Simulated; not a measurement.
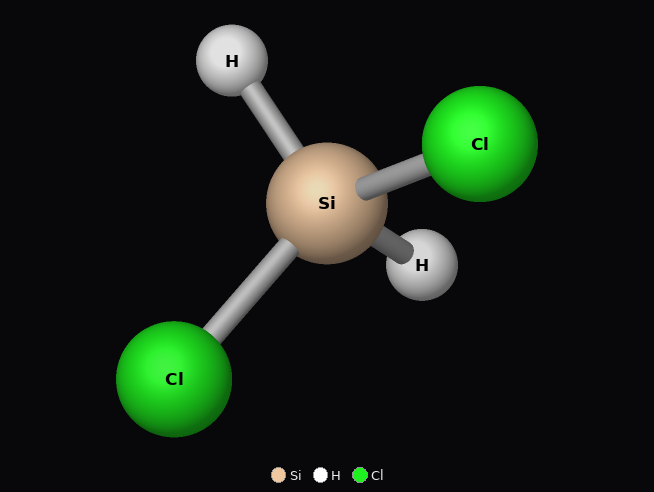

Every bond is drawn as one stick, whatever its order.

The computed structure is the end point of a PBE0-D4/def2-TZVP optimisation.

Identify the structure.

The molecule is Cl₂H₂Si. The point group is C2v. Coordination: 1 Si tetrahedral.

Timing: the PBE0-D4/def2-TZVP relaxation behind this (5 atoms in its input) needed 4.6 s of wall time on 4 threads (processor not recorded). The program was a development build.
